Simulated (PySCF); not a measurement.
## NMR shielding calculation of C$_{5}$H$_{8}$Si

System: C$_{5}$H$_{8}$Si.
Method: GIAO BP86/pcSseg-1 NMR shielding, non-relativistic, gas phase (PySCF 2.14.0).

The geometry comes from this level: B3LYP-D3(BJ)/def2-SVP. Figures and captions count atoms from 1; the log counts them from 0 in places.

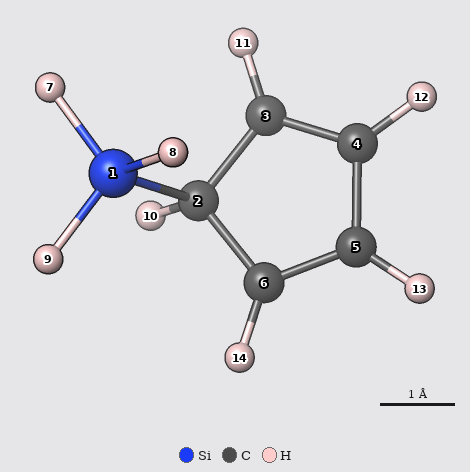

The structure (ball-and-stick view, seen at a tilt; atoms are numbered from 1 in the order of the input).

**Input**
```
{"job": {"kind": "nmr", "xc": "BP86", "basis": "pcSseg-1", "pop": false}, "charge": 0, "multiplicity": 1}
Si     1.861075    -0.332427    -0.198238
C      0.294023     0.366371     0.658877
C     -0.414602     1.226783    -0.335525
C     -1.562864     0.601919    -0.715562
C     -1.704868    -0.637760     0.035317
C     -0.643994    -0.775407     0.877330
H      2.798080     0.784113    -0.521374
H      1.462146    -1.039794    -1.443825
H      2.561115    -1.274995     0.724029
H      0.644238     0.879220     1.571743
H     -0.029783     2.175487    -0.711042
H     -2.269912     0.960535    -1.465221
H     -2.533456    -1.339514    -0.071877
H     -0.461877    -1.595004     1.573199
```

The first line tells a small driver script what to run in PySCF; the rest is the geometry in Å.

Run on 1 CPU thread, shared host.

Command:
```bash
OMP_NUM_THREADS=1 python <driver script> task.json out
```

**Log**
```
coarse grid: 12016 points
cycle   1  E = -484.6725730880  dE =  4.921e-01  |g| = 5.037e-01  |ddm| = 3.450e+00
cycle   2  E = -484.5449869218  dE =  1.276e-01  |g| = 8.490e-01  |ddm| = 1.415e+00
cycle   3  E = -484.7429340084  dE = -1.979e-01  |g| = 7.894e-02  |ddm| = 1.061e+00
cycle   4  E = -484.7436552929  dE = -7.213e-04  |g| = 6.729e-02  |ddm| = 1.540e-01
cycle   5  E = -484.7448903794  dE = -1.235e-03  |g| = 1.066e-02  |ddm| = 6.956e-02
cycle   6  E = -484.7449174307  dE = -2.705e-05  |g| = 3.875e-03  |ddm| = 1.237e-02
cycle   7  E = -484.7449208819  dE = -3.451e-06  |g| = 7.117e-04  |ddm| = 3.427e-03
final grid: 110944 points
cycle   8  E = -484.7940326625  dE = -3.123e-05  |g| = 4.241e-03  |ddm| = 3.494e-02
cycle   9  E = -484.7940248678  dE =  7.795e-06  |g| = 6.769e-03  |ddm| = 1.155e-02
cycle  10  E = -484.7940372785  dE = -1.241e-05  |g| = 5.468e-04  |ddm| = 7.641e-03
cycle  11  E = -484.7940372755  dE =  3.028e-09  |g| = 5.277e-04  |ddm| = 1.060e-03
cycle  12  E = -484.7940373533  dE = -7.786e-08  |g| = 5.971e-05  |ddm| = 5.069e-04
cycle  13  E = -484.7940373541  dE = -7.833e-10  |g| = 2.120e-05  |ddm| = 7.327e-05
```

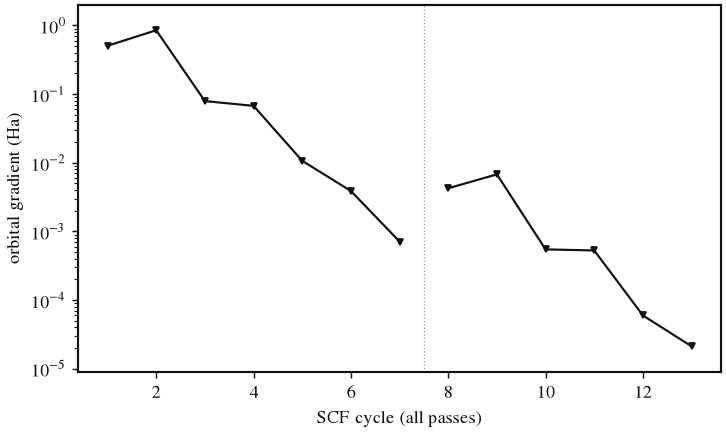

Convergence of the self-consistent field: orbital gradient against the SCF cycle. The dotted line marks the change from a coarse to the final integration grid. The first 7 cycles use a coarse grid, the final grid takes over at cycle 8, and the field converges after 13 cycles in all.

```
converged SCF energy = -484.7940373541

GIAO shielding tensors (ppm)
atom      isotropic    diamagn.    paramagn.     s11        s22        s33       span
  0 Si     396.149     879.689    -483.540    346.873    387.137    454.437    107.565
  1 C      130.203     253.087    -122.884    109.991    139.065    141.553     31.562
  2 C       39.531     254.702    -215.171    -59.100     30.085    147.607    206.707
  3 C       42.284     252.453    -210.168    -52.180     37.346    141.687    193.867
  4 C       42.277     252.451    -210.175    -52.189     37.335    141.684    193.873
  5 C       39.530     254.703    -215.173    -59.084     30.080    147.594    206.678
  6 H       26.894      28.629      -1.736     23.385     24.869     32.427      9.042
  7 H       28.585      28.720      -0.134     24.660     27.426     33.670      9.010
  8 H       26.894      28.630      -1.736     23.382     24.871     32.428      9.046
  9 H       27.617      29.789      -2.173     23.963     25.404     33.483      9.520
 10 H       24.581      31.633      -7.052     23.084     24.075     26.584      3.501
 11 H       24.397      30.461      -6.064     22.926     23.526     26.738      3.812
 12 H       24.396      30.463      -6.066     22.926     23.526     26.737      3.812
 13 H       24.581      31.636      -7.055     23.083     24.076     26.585      3.501
```

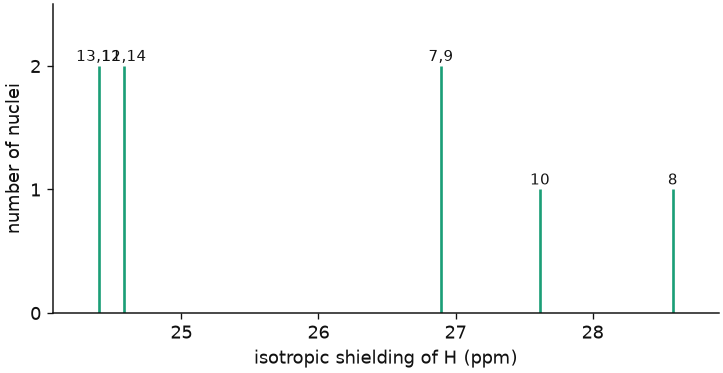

Isotropic shieldings of the hydrogen nuclei in this fixed geometry, labelled by atom number; shielding grows to the right, so chemical shift grows to the left. The least shielded is H13 (24.4 ppm), the most shielded H8 (28.6 ppm).

**Results in brief**

| quantity | value |
| --- | --- |
| outcome | converged |
| total energy | −484.794037 hartree |
| HOMO | −5.59 eV |
| LUMO | −1.64 eV |
| dipole moment | 0.30 D |
| isotropic shielding, Si | 396.1 ppm |
| isotropic shielding, C | 39.5 to 130.2 ppm |
| isotropic shielding, H | 24.4 to 28.6 ppm |
| wall time | 28 s |
| peak memory | 0.59 GiB |

Hardware used: one thread of Intel Xeon Platinum 8259CL. The machine was shared with other jobs.
